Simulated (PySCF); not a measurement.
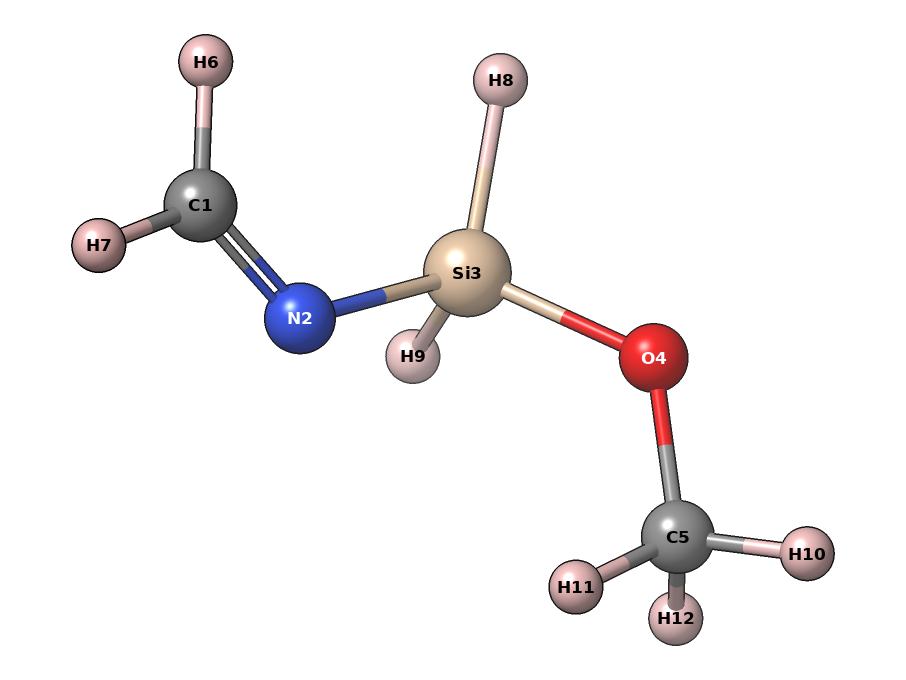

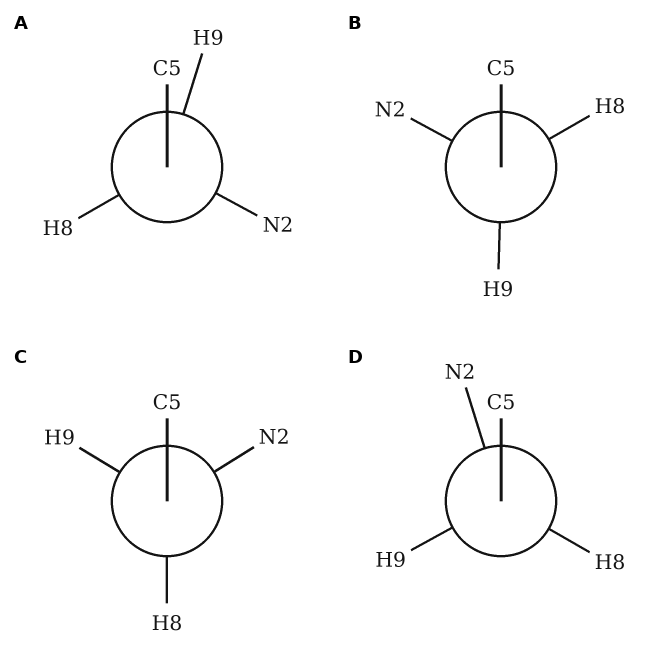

Distant atoms are faded towards the background colour. Bonds that would overlap in a projection are set slightly apart. Computed geometry: PBE0-D3(BJ)/def2-SVP optimisation. No frequency run is at hand to confirm it as a minimum.

Which Newman projection shows the view along O4–Si3, with O4 in front?

C. The torsion angle C5–O4–Si3–N2 is 58°, synclinal (gauche).

Run time: the PBE0-D3(BJ)/def2-SVP geometry optimisation behind this (12 atoms in its input) took 34 s (wall time) on one thread (processor not recorded).
